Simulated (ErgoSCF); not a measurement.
# One shape, several levels: Be2S2 ((BeS)2 ring)

We compute a comparison of 4 runs (HF/STO-3G, HF/3-21G, HF/def2-SVP, PBE0/def2-SVP) of Be2S2 ((BeS)2 ring). 

Program for the calculation: ErgoSCF 3.8.

## (1) The structure to begin with

Be2S2: 4 atoms, total charge 0, spin state singlet. Geometry: a GFN2-xTB relaxation, a rough one for these elements and not checked as a minimum.

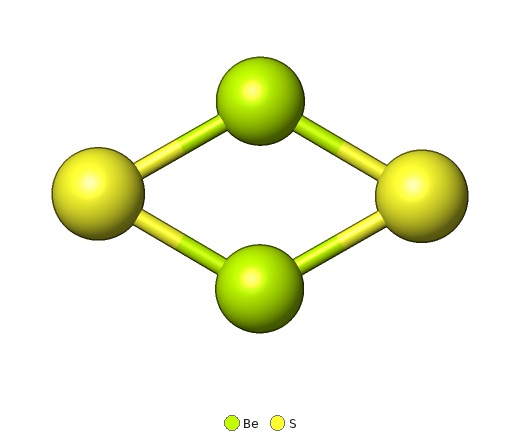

Viewed from a chosen angle; beryllium green, sulfur yellow.

## (2) The energy at HF/STO-3G (run 1)

File ergo.in:

```
set_nthreads(1)
scf.use_diagonalization = 1
scf.output_mulliken_pop = 1
basis = "STO-3G"
scf.max_number_of_iterations = 120
tmpdir = "."
molecule_inline Angstrom
Be -0.163610 0.458440 -0.865020
S  1.547970 0.711670 0.078920
Be 0.163550 -0.458440 0.865820
S  -1.547910 -0.711670 -0.079720
EOF
run "HF"
```

The basis set STO-3G is read from a file made from the Basis Set Exchange's data (not shown).

On the command line:

```
$ ergo ergo.in
```

What it wrote:

```text
[...]
INSC SCF_general constructor, number of basis functions: 28
[...]
INSC Energy   1 =       -697.61034118007
[...]
INDE E_LUMO =          0.11752029146
[...]
INSC Energy  13 =       -815.38367736531  ( diff     -0.000000000004434 )
[...]
RESC CONVERGED after  13 iterations.
RESC FINAL ENERGY:       -815.38367736531
[...]
INSC SCF: dipole_moment_x [atomic units] =       0.00006041
INSC SCF: dipole_moment_y [atomic units] =      -0.00043585
INSC SCF: dipole_moment_z [atomic units] =       0.00178701
[...]
```

It took 1.8 s on 1 thread of Arm Neoverse V2, shared host; peak memory 0.26 GiB.

## (3) The energy at HF/3-21G (run 2)

File job.ego:

```
# Be2S2, HF
set_nthreads(1)
molecule_inline Angstrom
Be -0.163610 0.458440 -0.865020
S  1.547970 0.711670 0.078920
Be 0.163550 -0.458440 0.865820
S  -1.547910 -0.711670 -0.079720
EOF
scf.max_number_of_iterations = 120
basis = "3-21G"
scf.use_diagonalization = 1
scf.output_mulliken_pop = 1
tmpdir = "."
run "HF"
```

The basis set 3-21G is read from a file made from the Basis Set Exchange's data (not shown).

On the command line:

```
$ ergo job.ego
```

What it wrote:

```text
[...]
INSC SCF_general constructor, number of basis functions: 44
[...]
INSC Energy   1 =       -525.25119173080
[...]
INDE E_LUMO =         -0.01333039413
[...]
INSC Energy  13 =       -820.37123148170  ( diff     -0.000000000004206 )
[...]
RESC CONVERGED after  13 iterations.
RESC FINAL ENERGY:       -820.37123148170
[...]
INSC SCF: dipole_moment_x [atomic units] =      -0.00005416
INSC SCF: dipole_moment_y [atomic units] =      -0.00032977
INSC SCF: dipole_moment_z [atomic units] =       0.00246267
[...]
```

It took 2.2 s on 1 thread of Arm Neoverse V2, shared host; peak memory 0.26 GiB.

Run 3 isn't shown in full; the table further down has it.

## (4) The energy at PBE0/def2-SVP (run 4)

File ergo.in:

```
set_nthreads(1)
molecule_inline Angstrom
Be -0.163610 0.458440 -0.865020
S  1.547970 0.711670 0.078920
Be 0.163550 -0.458440 0.865820
S  -1.547910 -0.711670 -0.079720
EOF
scf.output_mulliken_pop = 1
basis = "def2-SVP"
scf.max_number_of_iterations = 120
XC.angint = 41
tmpdir = "."
spin_polarization = 0
XC.sparse_mode = 0
charge = 0
scf.use_diagonalization = 1
XC.radint = 1e-11
run "PBE0"
```

The basis set def2-SVP is read from a file made from the Basis Set Exchange's data (not shown).

On the command line:

```
$ ergo ergo.in
```

What it wrote:

```text
[...]
INDF Weighted mixed functional:
[...]
INSC Energy   1 =       -471.75454764211
[...]
INDE E_LUMO =         -0.10875736510
[...]
INSC Energy  16 =       -825.37939593405  ( diff     -0.000000000000568 )
[...]
RESC CONVERGED after  16 iterations.
RESC FINAL ENERGY:       -825.37939593405
[...]
INSC SCF: dipole_moment_x [atomic units] =       0.00002456
INSC SCF: dipole_moment_y [atomic units] =      -0.00042658
INSC SCF: dipole_moment_z [atomic units] =       0.00200393
[...]
```

It took 9.9 s on 1 thread of Arm Neoverse V2, shared host; peak memory 0.26 GiB.

## (5) Overview of the runs

| run | level | integration grid | radint | energy (Eh) | dipole moment (D) | wall time |
| --- | --- | --- | --- | --- | --- | --- |
| 1 | HF/STO-3G | – | – | -815.383677 | 0.00 | 1.8 s |
| 2 | HF/3-21G | – | – | -820.371231 | 0.01 | 2.2 s |
| 3 | HF/def2-SVP | – | – | -824.165476 | 0.01 | 6.6 s |
| 4 | PBE0/def2-SVP | Turbo | 1e-11 | -825.379396 | 0.01 | 9.9 s |

## (6) Outcome

| quantity | value |
| --- | --- |
| run 4: total energy | -825.37940 Eh |
| run 4: dipole moment | 0.01 D |

What this shows: In run 1 the basis is minimal, so the values are rough. All runs together took 20 s, the longest 9.9 s.
